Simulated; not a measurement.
# The potential across Rh(211)

A slab of Rh(211) between vacuum on both sides (PBE, 22 × 10 k-points in the plane). The curve is the electrostatic potential energy of an electron, averaged over planes parallel to the surface; zero is the Fermi level.

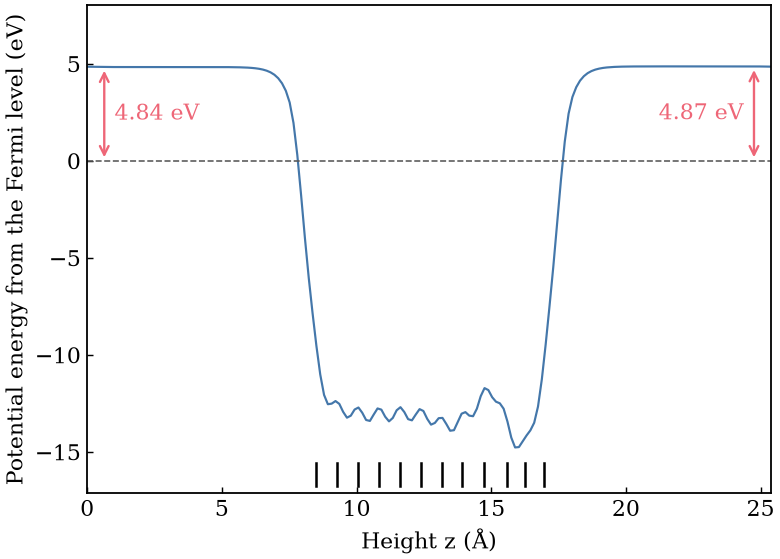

Away from the slab the potential is flat, and its height above the Fermi level is the work function: 4.87 eV on the upper face and 4.84 eV on the lower one. The difference of 0.03 eV is the step that the slab's dipole makes between its two sides. The ticks at the foot mark the 12 atomic layers, 8.5 Å from the first to the last. Near the lower face the layers keep the bulk's spacing, near the upper one they are relaxed. Near the atoms the curve depends on how their cores are smoothed; only its flat parts count here.

Values given without a source come from calculations.

The run (SCF and DOS, PBE, Rh, 12 atoms, k-mesh 22×10×1, cutoff 420 eV) took 3.9 min on 4 threads of Arm Neoverse V2, shared host.
